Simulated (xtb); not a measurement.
## Energy and gradient calculation, with input and output: Ge2H6O

System: Ge2H6O ((H3Ge)2O), multiplicity 3.
Method: GFN1-xTB (xtb 6.7.1).

The geometry is that of the parent species in another charge or spin state. The geometry comes from this level: GFN2-xTB.

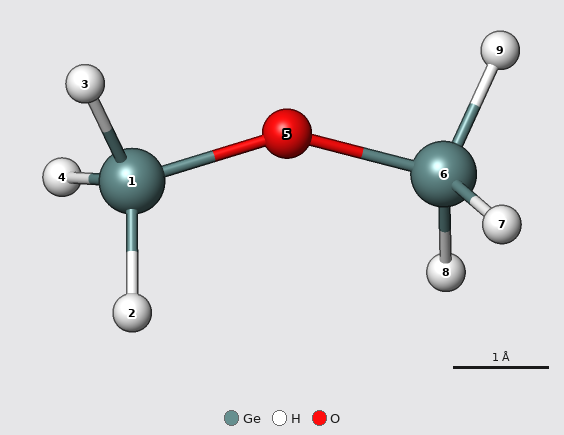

Fig. 1: The structure (ball-and-stick view, seen at a tilt; atoms are numbered from 1 in the order of the input). Sticks mark near contacts.

Key numbers:

- outcome: converged
- electrons treated: 20
- total energy: −11.068722 hartree
- dispersion energy: −0.002341 hartree
- basis functions: 36
- largest force: 0.699 eV/Å
- dipole moment: 0.19 D
- hardware: 1 thread of Intel Xeon (Emerald Rapids), 450 GiB of memory available, shared host
- peak memory: 0.067 GiB

The input (in.coord):
```
$coord angs
     1.5337800    -0.0881900     0.6687700  Ge
     2.0546500    -1.0962000    -0.3157900  H
     2.3343100     1.1758900     0.6662400  H
     1.3965100    -0.6821700     2.0397400  H
    -0.0555200     0.4318300     0.1920000  O
    -1.5378300     0.1109000    -0.6583100  Ge
    -1.2560200     0.2314400    -2.1278600  H
    -2.0208200    -1.2678100    -0.3099100  H
    -2.4490700     1.1843200    -0.1548800  H
$end
```

Command:
```bash
xtb in.coord --grad --uhf 2 --gfn 1 > in.out 2> xtb.err
```

The program's output:
```
* xtb version 6.7.1
   ID    Z sym.   atoms
    1   32 Ge     1, 6
    2    1 H      2-4, 7-9
    3    8 O      5

           -------------------------------------------------
          |                Calculation Setup                |
           -------------------------------------------------

          program call               : xtb in.coord --grad --uhf 2 --gfn 1
          coordinate file            : in.coord
          omp threads                :                     1

           -------------------------------------------------
          |                 G F N 1 - x T B                 |
           -------------------------------------------------

      * Hamiltonian:
        H0-scaling (s, p, d)           1.850000    2.250000    2.000000
        zeta-weighting                 0.000000
      * Dispersion:
        s8                             2.400000
        a1                             0.630000
        a2                             5.000000
        s9                             0.000000
      * Repulsion:
        kExp                           1.500000
        rExp                           1.000000
      * Coulomb:
        alpha                          2.000000
        third order                    atomic
        anisotropic                    false
      * Halogen bond correction:
        rad-scale                      1.300000
        damping                        0.440000

          ...................................................
          :                      SETUP                      :
          :.................................................:
          :  # basis functions                  36          :
          :  # atomic orbitals                  34          :
          :  # shells                           20          :
          :  # electrons                        20          :
          :  # halogen bonds                     0          :
          :  max. iterations                   250          :
          :  Hamiltonian                  GFN1-xTB          :
          :  restarted?                      false          :
          :  GBSA solvation                  false          :
          :  PC potential                    false          :
          :  electronic temp.          300.0000000     K    :
          :  accuracy                    1.0000000          :
          :  -> integral cutoff          0.2500000E+02      :
          :  -> integral neglect         0.1000000E-07      :
          :  -> SCF convergence          0.1000000E-05 Eh   :
          :  -> wf. convergence          0.2000000E-04 e    :
          :  Broyden damping             0.4000000          :
          :  net charge                          0          :
          :  unpaired electrons                  2          :
          ...................................................

 iter      E             dE          RMSdq      gap      omega  full diag
   1    -11.0667643 -0.110668E+02  0.549E+00    0.12       0.0  T
   2    -11.1142339 -0.474697E-01  0.294E+00    0.13       1.0  T
   3    -11.0935112  0.207227E-01  0.190E+00    0.12       1.0  T
   4    -11.0272153  0.662959E-01  0.148E+00    0.12       1.0  T
   5    -11.0946189 -0.674036E-01  0.835E-01    0.13       1.0  T
   6    -11.1251031 -0.304842E-01  0.133E-01    0.13       1.0  T
   7    -11.1254161 -0.313057E-03  0.611E-02    0.13       1.0  T
   8    -11.1254732 -0.570221E-04  0.175E-02    0.13       1.9  T
   9    -11.1254777 -0.452447E-05  0.749E-03    0.13       4.5  T
  10    -11.1254772  0.484061E-06  0.543E-03    0.13       6.1  T
  11    -11.1254779 -0.694124E-06  0.193E-03    0.13      17.2  T
  12    -11.1254780 -0.112317E-06  0.797E-04    0.13      41.8  T
  13    -11.1254780 -0.391757E-08  0.458E-04    0.13      72.9  T
  14    -11.1254780 -0.506727E-08  0.183E-05    0.13    1817.3  T
  15    -11.1254780 -0.243716E-11  0.560E-06    0.13    5953.5  T

   *** convergence criteria satisfied after 15 iterations ***

         #    Occupation            Energy/Eh            Energy/eV
      -------------------------------------------------------------
         1        2.0000           -0.7286773             -19.8283
       ...           ...                  ...                  ...
         5        2.0000           -0.5167425             -14.0613
         6        2.0000           -0.5050779             -13.7439
         7        2.0000           -0.4655723             -12.6689
         8        2.0000           -0.4616110             -12.5611
         9        1.6157           -0.4430001             -12.0546
        10        1.3843           -0.4421045             -12.0303
        11        0.9228           -0.2167439              -5.8979 (HOMO)
        12        0.0772           -0.2120293              -5.7696 (LUMO)
        13                         -0.1509587              -4.1078
        14                         -0.1483584              -4.0370
        15                         -0.1407885              -3.8310
        16                         -0.1246333              -3.3914
       ...                                ...                  ...
        34                          0.6091330              16.5754
      -------------------------------------------------------------
                  HL-Gap            0.0047146 Eh            0.1283 eV
             Fermi-level           -0.3284694 Eh           -8.9381 eV

 transition dipole moment (au) for excitation:          10          11
     X       Y       Z
   0.0187   0.0073  -0.4044  total (au/Debye):    0.405   1.029
 dE (eV)             :    6.132
 oscillator strength :  0.34829E-01

 SCC (total)                   0 d,  0 h,  0 min,  0.011 sec
 SCC setup                      ...        0 min,  0.000 sec (  0.698%)
 Dispersion                     ...        0 min,  0.000 sec (  0.301%)
 classical contributions        ...        0 min,  0.000 sec (  0.127%)
 integral evaluation            ...        0 min,  0.002 sec ( 17.767%)
 iterations                     ...        0 min,  0.003 sec ( 28.321%)
 molecular gradient             ...        0 min,  0.003 sec ( 30.726%)
 printout                       ...        0 min,  0.002 sec ( 21.970%)

         :::::::::::::::::::::::::::::::::::::::::::::::::::::
         ::                     SUMMARY                     ::
         :::::::::::::::::::::::::::::::::::::::::::::::::::::
         :: total energy             -11.068722432929 Eh    ::
         :: gradient norm              0.024400618935 Eh/a0 ::
         :: HOMO-LUMO gap              0.128289884625 eV    ::
         ::.................................................::
         :: SCC energy               -11.125478022387 Eh    ::
         :: -> electrostatic           0.054225547394 Eh    ::
         :: repulsion energy           0.059096907952 Eh    ::
         :: dispersion energy         -0.002341318493 Eh    ::
         :: halogen bond corr.         0.000000000000 Eh    ::
         :: add. restraining           0.000000000000 Eh    ::
         :: total charge              -0.000000000000 e     ::
         :::::::::::::::::::::::::::::::::::::::::::::::::::::

           -------------------------------------------------
          |                Property Printout                |
           -------------------------------------------------

    * Orbital Energies and Occupations

         #    Occupation            Energy/Eh            Energy/eV
      -------------------------------------------------------------
         1        2.0000           -0.7286773             -19.8283
         2        2.0000           -0.6343670             -17.2620
         3        2.0000           -0.5854599             -15.9312
         4        2.0000           -0.5197445             -14.1430
         5        2.0000           -0.5167425             -14.0613
         6        2.0000           -0.5050779             -13.7439
         7        2.0000           -0.4655723             -12.6689
         8        2.0000           -0.4616110             -12.5611
         9        1.6157           -0.4430001             -12.0546
        10        1.3843           -0.4421045             -12.0303
        11        0.9228           -0.2167439              -5.8979 (HOMO)
        12        0.0772           -0.2120293              -5.7696 (LUMO)
        13                         -0.1509587              -4.1078
        14                         -0.1483584              -4.0370
        15                         -0.1407885              -3.8310
        16                         -0.1246333              -3.3914
        17                         -0.1038145              -2.8249
        18                         -0.1005412              -2.7359
        19                         -0.0949979              -2.5850
        20                         -0.0913162              -2.4848
        21                         -0.0653457              -1.7781
        22                         -0.0649097              -1.7663
       ...                                ...                  ...
        34                          0.6091330              16.5754
      -------------------------------------------------------------
                  HL-Gap            0.0047146 Eh            0.1283 eV
             Fermi-level           -0.3284694 Eh           -8.9381 eV

  Mulliken/CM5 charges         n(s)   n(p)   n(d)
     1Ge    0.28585  0.12351   1.222  1.813  0.679
     2H    -0.02855  0.03824   1.029  0.000  0.000
     3H    -0.01661  0.05176   1.017  0.000  0.000
     4H    -0.00747  0.05988   1.007  0.000  0.000
     5O    -0.46627 -0.54665   1.741  4.725  0.000
     6Ge    0.28541  0.12298   1.222  1.814  0.678
     7H    -0.01074  0.05638   1.011  0.000  0.000
     8H    -0.01645  0.05043   1.016  0.000  0.000
     9H    -0.02518  0.04346   1.025  0.000  0.000

Wiberg/Mayer (AO) data.
largest (>0.10) Wiberg bond orders for each atom

 ---------------------------------------------------------------------------
     #   Z sym  total        # sym  WBO       # sym  WBO       # sym  WBO
 ---------------------------------------------------------------------------
     1  32 Ge   4.007 --     5 O    1.008     2 H    0.835     3 H    0.826
                             4 H    0.802     6 Ge   0.479
     2   1 H    0.908 --     1 Ge   0.835
     3   1 H    0.916 --     1 Ge   0.826
     4   1 H    0.908 --     1 Ge   0.802
     5   8 O    2.165 --     1 Ge   1.008     6 Ge   1.006
     6  32 Ge   4.003 --     5 O    1.006     9 H    0.841     8 H    0.817
                             7 H    0.804     1 Ge   0.479
     7   1 H    0.905 --     6 Ge   0.804
     8   1 H    0.907 --     6 Ge   0.817
     9   1 H    0.915 --     6 Ge   0.841
 ---------------------------------------------------------------------------

Topologies differ in total number of bonds
Writing topology from bond orders to xtbtopo.mol

 dipole moment from electron density (au)
     X       Y       Z
   0.0152  -0.0731   0.0105  total (Debye):    0.192

           -------------------------------------------------
          | TOTAL ENERGY              -11.068722432929 Eh   |
          | GRADIENT NORM               0.024400618935 Eh/α |
          | HOMO-LUMO GAP               0.128289884625 eV   |
           -------------------------------------------------

------------------------------------------------------------------------
------------------------------------------------------------------------
 total:
 *  cpu-time:     0 d,  0 h,  0 min,  0.017 sec
 * ratio c/w:     1.000 speedup
 SCF:
 *  cpu-time:     0 d,  0 h,  0 min,  0.011 sec
 * ratio c/w:     1.000 speedup
```
